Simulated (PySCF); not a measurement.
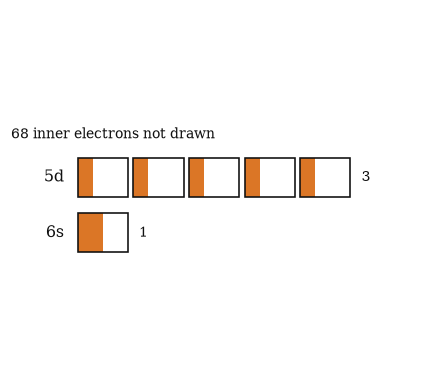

The outer shells of the nominal configuration: a box for each of the 2l + 1 orbitals, shaded by the share of the shell that is filled, with the electron count at the right.

**Run report: W²⁺, atomic calculation**

System: W²⁺, configuration 1s2 2s2 2p6 3s2 3p6 3d10 4s2 4p6 4d10 4f14 5s2 5p6 5d3 6s1, multiplicity 5.
Method: unrestricted TPSSh, def2-TZVPPD with ECP60, scalar-relativistic core potential (PySCF).

Input:
```python
from pyscf import gto, scf, dft, mp, cc
mol = gto.M(atom="W 0 0 0", charge=2, spin=4, symmetry="D2h",
            basis="def2-TZVPPD",
            ecp="def2-TZVPPD")
mf = dft.UKS(mol, xc="TPSSH")
mf.irrep_nelec = {'Ag': (2, 1), 'B1g': (1, 0), 'B2g': (1, 0), 'B3g': (1, 0), 'B1u': (1, 1), 'B2u': (1, 1), 'B3u': (1, 1)}
mf.kernel()
```

The script is an equivalent of what the driver set up; the driver started from orbitals of its own, so the log can be shorter than this script's would be, and it computed the properties (radii, ⟨L²⟩, response) afterwards. It held the occupations shell by shell, which the script's counts by irreducible representation don't always enforce.

Log (extracts):
```
damping factor = 0
level_shift factor = 0
DIIS = <class 'pyscf.scf.diis.CDIIS'>
diis_start_cycle = 1
diis_space = 10
diis_damp = 0
SCF conv_tol = 1e-09
SCF conv_tol_grad = None
number electrons alpha = 8  beta = 4
XC functionals = TPSSH
    V. N. Staroverov, G. E. Scuseria, J. Tao, and J. P. Perdew.,  J. Chem. Phys. 119, 12129 (2003)
cycle= 1 E= -65.9984156517388  delta_E= -0.00414  |g|= 0.0107  |ddm|= 0.329
cycle= 2 E= -65.9984606222668  delta_E= -4.5e-05  |g|= 0.00417  |ddm|= 0.0176
cycle= 3 E= -65.9984673477371  delta_E= -6.73e-06  |g|= 0.000295  |ddm|= 0.00876
cycle= 4 E= -65.9984673860298  delta_E= -3.83e-08  |g|= 2.57e-06  |ddm|= 0.000368
cycle= 5 E= -65.9984673860335  delta_E= -3.69e-12  |g|= 5.92e-08  |ddm|= 1.04e-05
converged SCF energy = -65.9984673860335  <S^2> = 6.0011817  2S+1 = 5.0004727
```

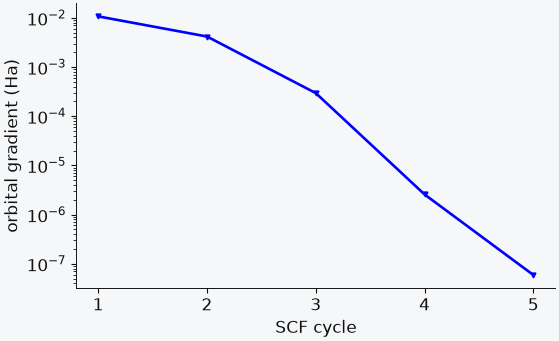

Convergence: orbital gradient against the SCF cycle. The residual falls at every step. It goes from 0.011 to 5.9×10⁻⁸ in 5 steps.

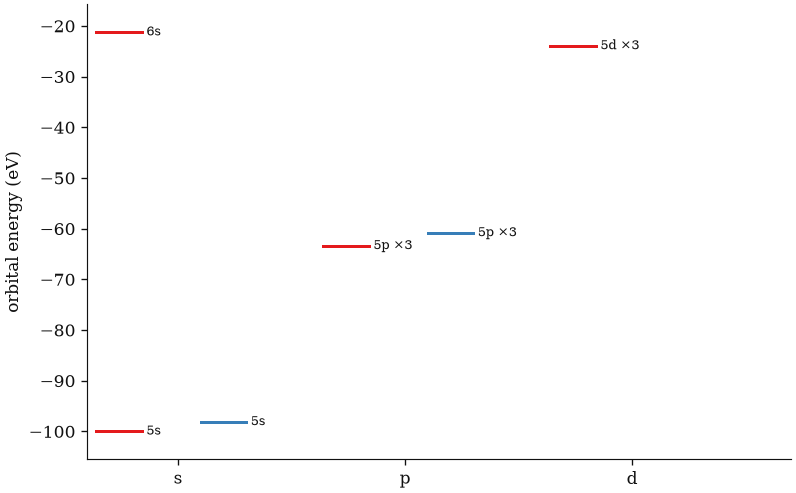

Orbital energies of the mean field, from the top down to −100 eV, by angular momentum, α spin at the left of each column and β at the right; ×n counts the orbitals under one label. Empty levels that the record names by l alone aren't drawn. The highest filled orbital is 6s α at −21.2 eV, the lowest empty one d α at −21.5 eV.

Summary:

```
                                                quantity                      value
                                                 outcome                  converged
total energy (valence electrons, under a core potential)         −65.998467 hartree
                                                    ⟨S²⟩                      6.001
                                                    ⟨L²⟩                      12.01
                                          SCF iterations                          5
                                                hardware  1 CPU thread, shared host
                                                CPU time    2.8 s (integrals apart)
```

Notes:

The driver held the occupations shell by shell, and empty d levels lie below the filled 6s. The script shown fixes the counts by irreducible representation only, so by itself it can fall to another configuration. This is not the ground configuration of the species.
